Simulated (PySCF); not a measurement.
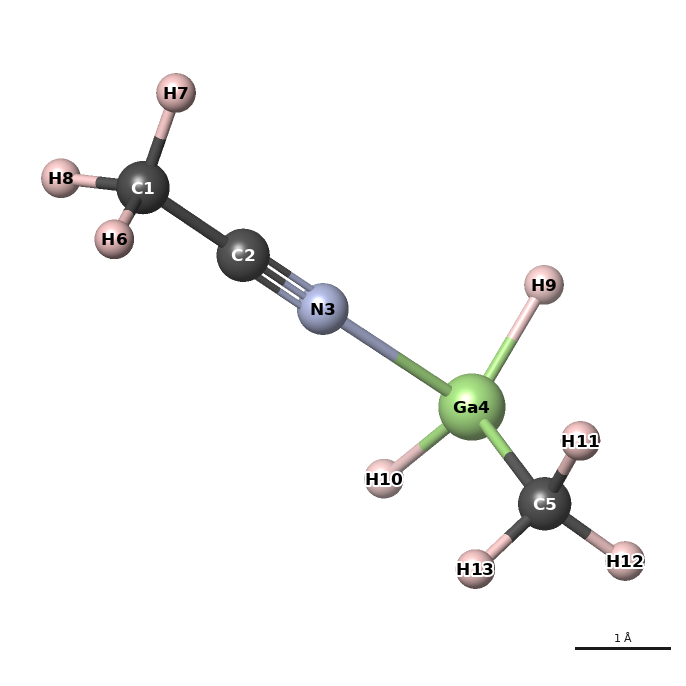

Numbered structure. The computed structure is the end point of a PBE0-D3(BJ)/def2-SVP optimisation. No frequency run is at hand to confirm it as a minimum.

Give the bond lengths.

| bond | length (Å) |
| --- | --- |
| C1–C2 | 1.447 |
| C1–H6 | 1.099 |
| C1–H7 | 1.099 |
| C1–H8 | 1.099 |
| C2–N3 | 1.152 |
| N3–Ga4 | 2.163 |
| Ga4–C5 | 1.985 |
| Ga4–H9 | 1.584 |
| Ga4–H10 | 1.584 |
| C5–H11 | 1.101 |
| C5–H12 | 1.102 |
| C5–H13 | 1.101 |

The PBE0-D3(BJ)/def2-SVP geometry optimisation behind this (13 atoms in its input) needed 33 s of wall time on one thread of Arm Neoverse V2, with a peak memory of 0.53 GiB. The host was shared with other jobs, which can slow a run.
